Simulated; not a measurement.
# How bonds meet in amorphous 71TiO₂–29Li₂O (mol %)

Amorphous 71TiO₂–29Li₂O (mol %) at 3.25 g/cm³. 114 atoms were melted at 4000 K with the pair potential of Pedone and co-workers (2006) and cooled to 300 K at 30 K/ps; the structure is a snapshot at 300 K.

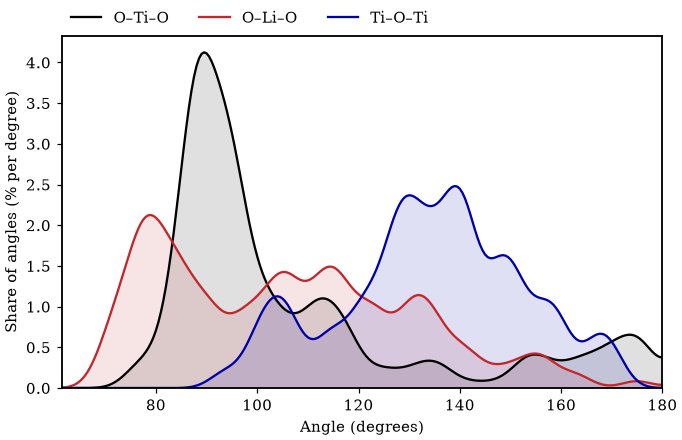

The O–Ti–O angles average 107.2° with a standard deviation of 27.0°; 18 of the 27 Ti atoms have five neighbours, 6 four and 3 six, counted to 2.3 Å. The O–Li–O angles average 106.0° with a standard deviation of 24.4°; 13 of the 22 Li atoms have four neighbours, 6 five, 2 three and 1 six, counted to 2.5 Å. The Ti–O–Ti angles average 134.3° with a standard deviation of 18.1°. The curves are smoothed by 3°.

Unless a measurement is named, the values are calculated.

The run (SCF and DOS, PBE, Li22Ti27O65, 114 atoms, k-mesh 1×1×1, cutoff 420 eV) took 11 s on 8 threads of Intel Xeon 6975P-C (Granite Rapids), shared host.
